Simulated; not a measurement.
# The crystal structure of AlAs

AlAs, tetragonal, space group P4/nmm (No. 129), with a = 4.033 Å and c = 6.696 Å. The picture shows the structure after relaxing cell and atoms with PBE.

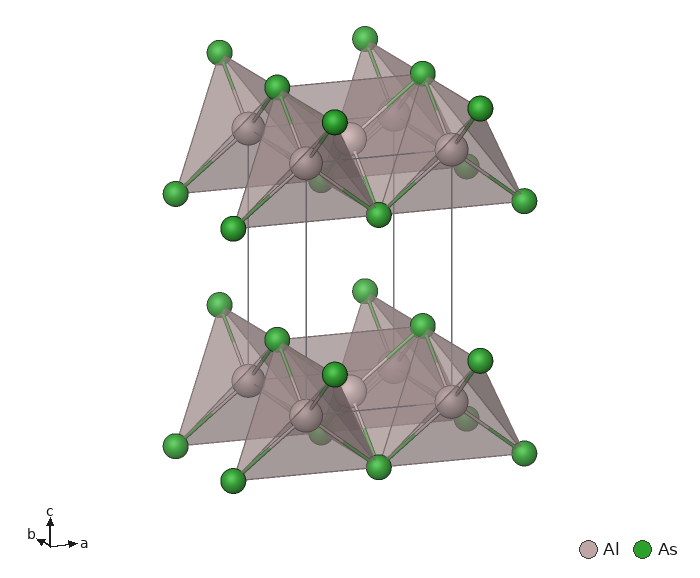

The Al atoms sit inside the shaded polyhedra. Thin lines mark the conventional cell. Atoms beyond the cell are drawn where they complete the neighbours of those inside.

Each Al has four As neighbours, 2.54 Å away, at the corners of a tetrahedron. The AlAs₄ tetrahedra share edges and corners with one another. Each As is bound to four Al. The bonds drawn link the atoms into layers; none run from one layer to the next.

The conventional cell holds 2 formula units in 108.9 Å³, which makes a density of 3.11 g/cm³. This arrangement was built for the calculation; it isn't taken from a measured crystal.

Run time: 6.9 s on 4 threads of Intel Xeon Platinum 8488C (Sapphire Rapids), shared host (cell relaxation, PBE, AlAs, 4 atoms, k-mesh 6×6×4, cutoff 420 eV).
